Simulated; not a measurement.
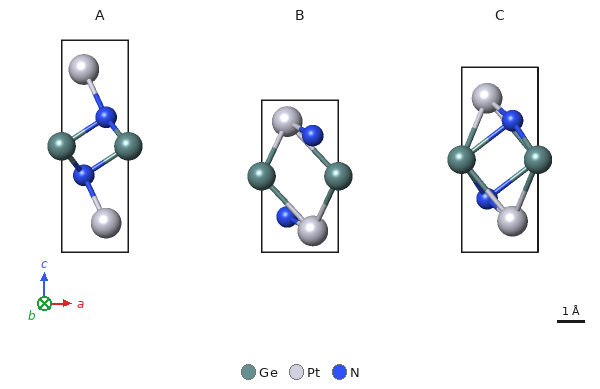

3 geometries from one relaxation of a crystal of GePt₂N₂ (built on the CaMg2N2-164 type type), in shuffled order. Style: ball-and-stick. Shown: the cell of the calculation, along the b axis.

Theory: DFT, PBEsol, plane waves, PAW. Settings: plane-wave cutoff 420 eV; k-point mesh 9 × 9 × 4; occupations fermi dirac; smearing width 0.03 eV; no spin polarisation; cell and atoms relaxed; force threshold 0.01 eV/Å; at most 120 steps.

**Put them in the order of the run, from the start to the converged end.**

B, C, A. They are steps 0, 6, 26, at +984 meV per atom, +309 meV per atom relative to the last. The largest moves relative to the cell, 1.03 Å, are those of N atoms. By element the largest moves are N 1.03 Å, Pt 0.02 Å. Ge stays in place. Cell: a = b 3.319 → 2.887 Å (−13.0 %), c 5.686 → 7.928 Å (+39.4 %). Volume +5.5 %. Some distances before and after: N–Pt 2.118 → 3.968 Å, Ge–Pt 2.803 → 3.322 Å, Ge–N 2.446 → 1.989 Å, N–Pt 1.987 → 2.444 Å. New bonds form, among them: Ge–N (2.45 → 1.99 Å). Bonds break, among them: N–Pt (2.12 → 3.97 Å). Among the angles between lasting bonds that change: Pt–N–Pt 113.3° → 72.4°, N–Pt–N 113.3° → 72.4°. The space group stays P-3m1 (No. 164). The energy falls by 984 meV per atom in 21 accepted moves (26 points after the start). The largest force component goes from 3.6 to 0.00014 eV/Å. Pressure: 70.87 GPa at the start and 0.00 GPa at the end. The line search rejected the trial steps at points 9, 18 of the run. At 3 points the geometry stayed and the basis and grid were re-selected for the new cell (energy shift of 61.3 meV per atom at most each time). Cost: 66 s on 2 threads of Arm Neoverse V1, on a shared host, peak memory 0.41 GiB.
